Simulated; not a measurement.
# Work function of two layers of 2H-GdCl₂

Two layers of 2H-GdCl₂ between vacuum on both sides (LDA, 18 × 18 k-points in the plane). The curve is the electrostatic potential energy of an electron, averaged over planes parallel to the surface; zero is the Fermi level.

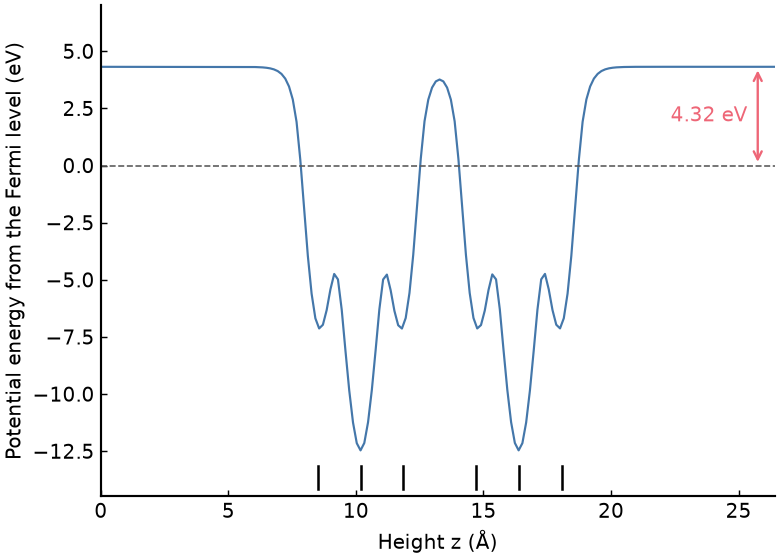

Away from the layers the potential is flat, and its height above the Fermi level is the work function: 4.32 eV on both faces. The ticks at the foot mark the six atomic layers, 9.6 Å from the first to the last. Near the atoms the curve depends on how their cores are smoothed; only its flat parts count here. Whether such a sheet can be made isn't tested here.

Unless a measurement is named, the values are calculated.

Measured cost: 1.9 min on 4 threads of Arm Neoverse V2, shared host (SCF and DOS, LDA, spin-polarised, GdCl2, 6 atoms, k-mesh 18×18×1, cutoff 420 eV).
